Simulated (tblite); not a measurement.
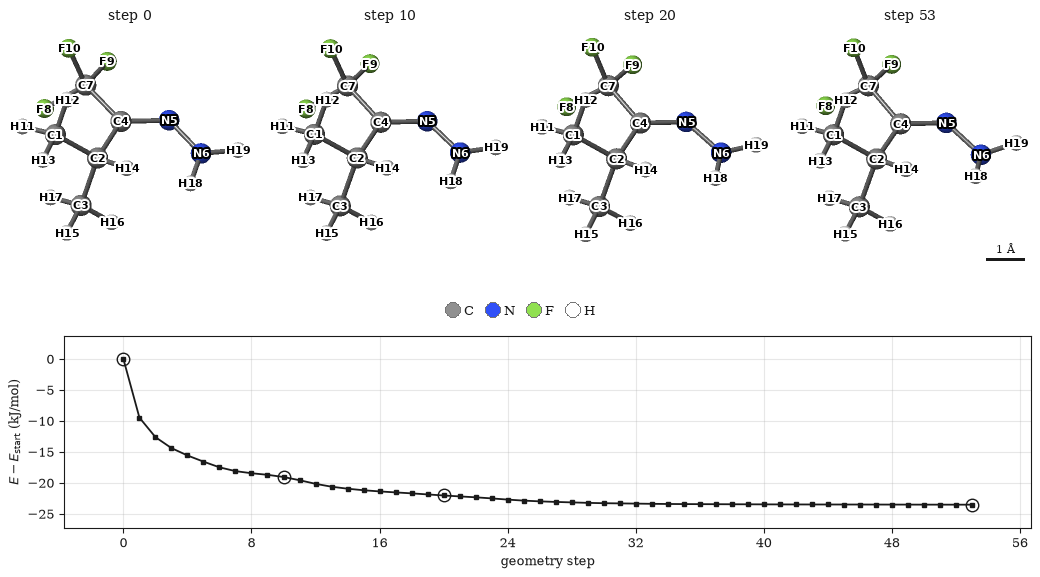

Frames of a relaxation of C5H9F3N2, marked on the history of the run. A ball-and-stick model, seen from a free direction.

Method: tblite 0.8.0, GFN2-xTB geometry optimisation, gas phase. 

### Describe the path.

H18 moves most after the best rigid fit: 0.26 Å. Largest moves by element: H 0.26 Å, N 0.18 Å, F 0.16 Å, C 0.09 Å. Among the contacts that change: C4–N5 1.317 → 1.274 Å, C2–C4 1.542 → 1.513 Å, C7–F9 1.362 → 1.335 Å, N5–N6 1.345 → 1.321 Å. Bond angles that change, for instance: N5–C4–C7 118.8° → 113.5°, C2–C4–N5 123.7° → 127.4°, C4–N5–N6 120.7° → 124.4°. The energy falls by 23.5 kJ/mol in 53 geometry steps. From step 0 to 10: H19 moves most (0.12 Å), energy −19.0 kJ/mol. From step 10 to 20: H18 moves most (0.16 Å), energy −2.98 kJ/mol. From step 20 to 53: H19 moves most (0.08 Å), energy −1.48 kJ/mol.

```json
{"step": "0", "E − E(0), kJ/mol": "0.00"}
{"step": "1", "E − E(0), kJ/mol": "-9.46"}
{"step": "2", "E − E(0), kJ/mol": "-12.60"}
{"step": "3", "E − E(0), kJ/mol": "-14.37"}
{"step": "4", "E − E(0), kJ/mol": "-15.56"}
{"step": "5", "E − E(0), kJ/mol": "-16.56"}
{"step": "6", "E − E(0), kJ/mol": "-17.48"}
{"step": "7", "E − E(0), kJ/mol": "-18.09"}
{"step": "8", "E − E(0), kJ/mol": "-18.43"}
{"step": "9", "E − E(0), kJ/mol": "-18.68"}
{"step": "10", "E − E(0), kJ/mol": "-19.04"}
{"step": "12", "E − E(0), kJ/mol": "-20.14"}
{"step": "15", "E − E(0), kJ/mol": "-21.17"}
{"step": "17", "E − E(0), kJ/mol": "-21.52"}
{"step": "19", "E − E(0), kJ/mol": "-21.85"}
{"step": "21", "E − E(0), kJ/mol": "-22.17"}
{"step": "24", "E − E(0), kJ/mol": "-22.68"}
{"step": "26", "E − E(0), kJ/mol": "-22.97"}
{"step": "28", "E − E(0), kJ/mol": "-23.14"}
{"step": "30", "E − E(0), kJ/mol": "-23.27"}
{"step": "33", "E − E(0), kJ/mol": "-23.37"}
{"step": "35", "E − E(0), kJ/mol": "-23.41"}
{"step": "37", "E − E(0), kJ/mol": "-23.43"}
{"step": "39", "E − E(0), kJ/mol": "-23.45"}
{"step": "42", "E − E(0), kJ/mol": "-23.47"}
{"step": "44", "E − E(0), kJ/mol": "-23.48"}
{"step": "46", "E − E(0), kJ/mol": "-23.48"}
{"step": "48", "E − E(0), kJ/mol": "-23.49"}
{"step": "51", "E − E(0), kJ/mol": "-23.50"}
{"step": "53", "E − E(0), kJ/mol": "-23.50"}
```

Time and hardware: the GFN2-xTB geometry optimisation behind this (19 atoms in its input) took 0.23 s of wall time on one thread of AMD EPYC 9R45, with a peak memory of 0.18 GiB. The host was shared, so the time is rough.
